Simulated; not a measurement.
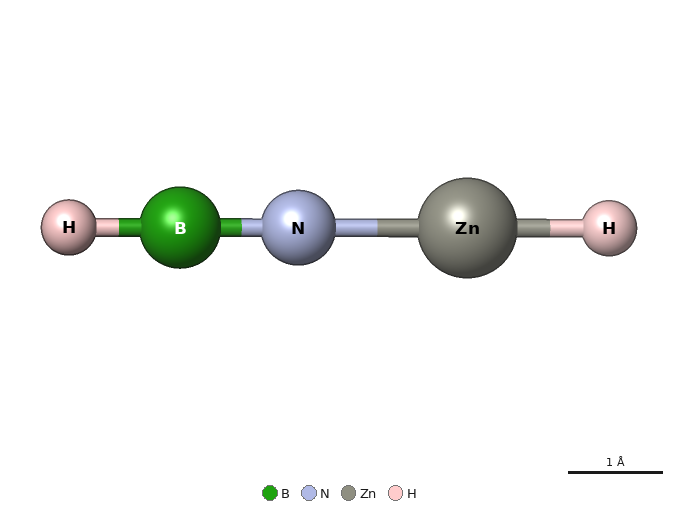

Simulated data, not a measurement (program: the program).

Rendered structure (ball-and-stick style).

Identify the structure.

It has 5 atoms: 1 boron, 2 hydrogen, 1 nitrogen and 1 zinc (BH₂NZn). This geometry has C∞v symmetry. All atoms lie on one line. Coordination: 1 B linear; 1 N linear; 1 Zn linear.

Time and hardware: the run behind this (5 atoms in its input) took 8.5 s (wall time) on 2 threads of Arm Neoverse V1. The host was shared, so the time is rough. The program was a development build.
